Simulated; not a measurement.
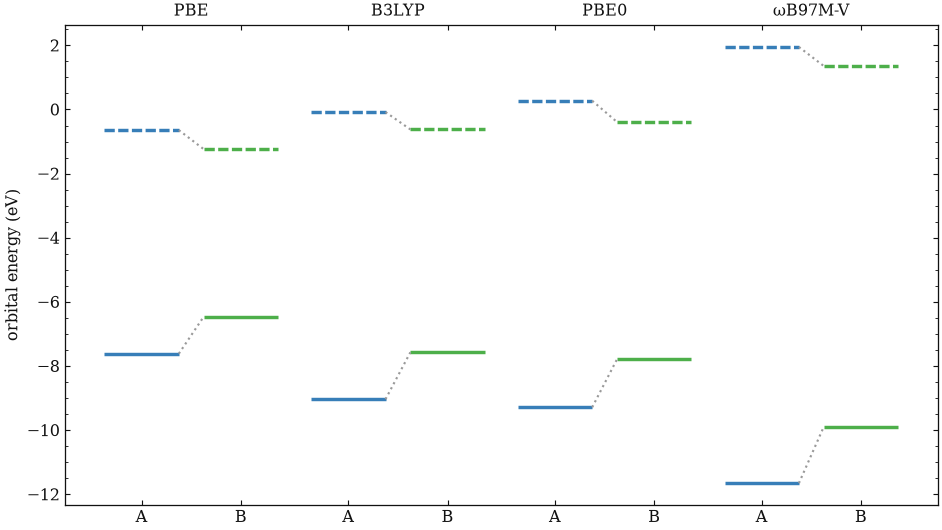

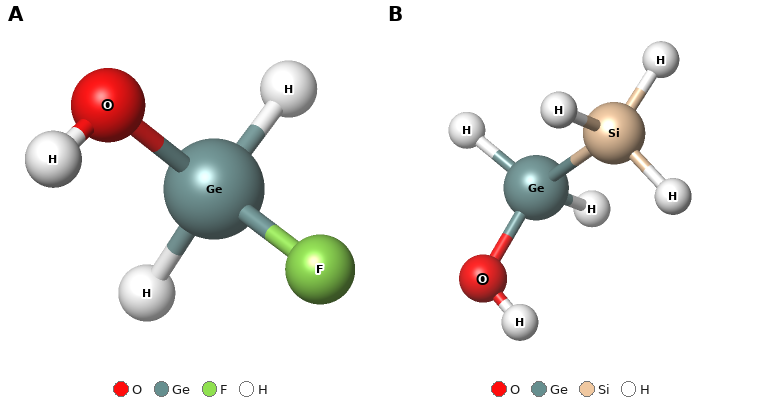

One change: A, GeH₃OF (SMILES [OH][GeH2][F]), becomes B, GeSiH₆O (SMILES [OH][GeH2][SiH3]). F on Ge is replaced by SiH₃. HOMO (solid) and LUMO (dashed) computed in def2-TZVPP at PBE0-D4/def2-TZVP geometries, both minima by their frequencies, gas phase. Empty levels above zero depend strongly on the basis.

**What does the change do to HOMO and LUMO?**

PBE: the HOMO rises by 1.15 eV, the LUMO falls by 0.59 eV, and the separation goes from 6.97 to 5.23 eV. B3LYP: the HOMO rises by 1.46 eV, the LUMO falls by 0.54 eV, and the separation goes from 8.96 to 6.95 eV. PBE0: the HOMO rises by 1.50 eV, the LUMO falls by 0.66 eV, and the separation goes from 9.56 to 7.40 eV. ωB97M-V: the HOMO rises by 1.75 eV, the LUMO falls by 0.59 eV, and the separation goes from 13.60 to 11.26 eV.

**Do the functionals agree on the effect?**

They agree on the direction for both levels; the HOMO shift lies between 1.15 and 1.75 eV and the LUMO shift between −0.66 and −0.54 eV, while the separations themselves differ by up to 6.6 eV between functionals.
